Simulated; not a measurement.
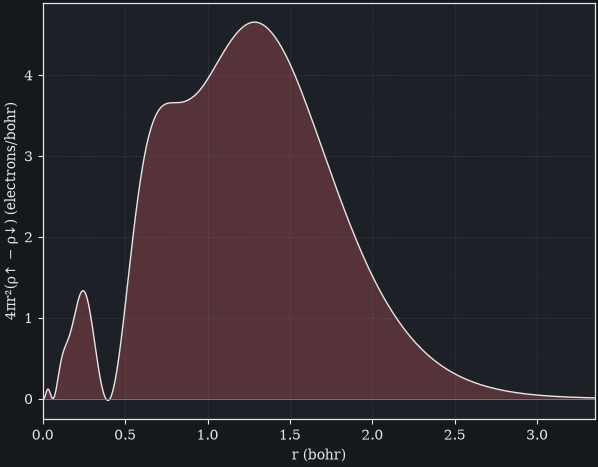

System: the americium ion Am⁹⁺, configuration [Xe] 4f14 5d10 5f3 6s2 6p3 (high spin). Level of theory: non-relativistic Kohn-Sham, PBE, spin-polarised, spherical densities, point nucleus. Computed with the in-house radial solver.

The plot shows the radial spin density.

What does the plot show?

The curve integrates to 6 unpaired electrons, held by 5f (+3) and 6p (+3). Its largest value, 4.65 electrons/bohr, lies near r = 1.3 bohr. Regions of the opposite sign are negligible. At the nucleus the spin density is −2.92 bohr⁻³.

Cost: the run behind this took 0.22 s of wall time on one thread (processor not recorded).
